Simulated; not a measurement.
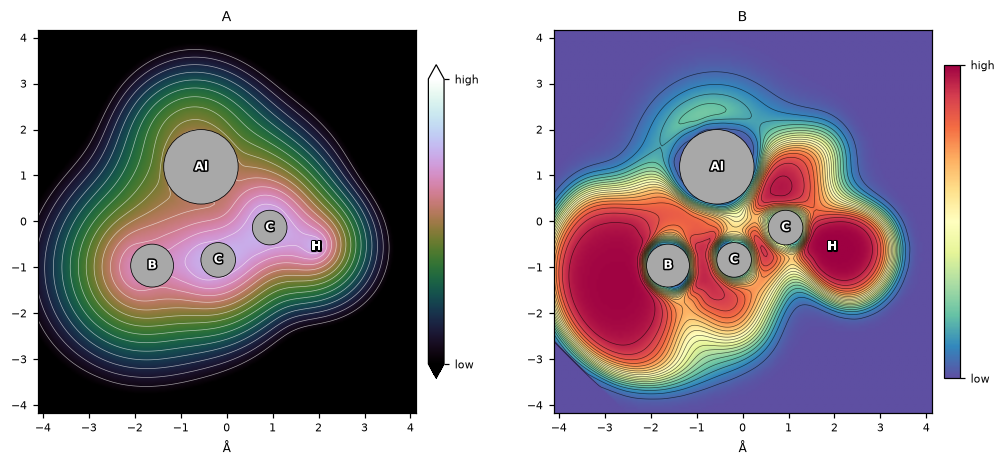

C$_{2}$H$_{3}$AlB (charge −1): 2 fields on the plane of atoms C2, B1 and Al4, with unlabelled colour scales. Grey discs cover the atomic cores.

Geometry: PBE0-D4/def2-TZVPD.

Level of theory: RKS PBE0-D4/def2-TZVPPD.

### The panels show electron density and electron localisation function in some order. Assign them.

Panel A: electron density. Panel B: electron localisation function. From the grid: C–C (1.32 Å): ρ is about 2.3 e/Å³ halfway; the ELF peaks at about 0.90 between the atoms: a short, multiple covalent bond. C–B (1.44 Å): ρ is about 1.7 e/Å³ halfway; the ELF peaks at about 0.95 between the atoms; a covalent bond.

A run of the PBE0-D4/def2-TZVPPD calculation behind this (7 atoms in its input) needed 3.5 s (wall time) on 2 threads of Arm Neoverse V2. The host was shared, so the time is rough. The program was a development build.
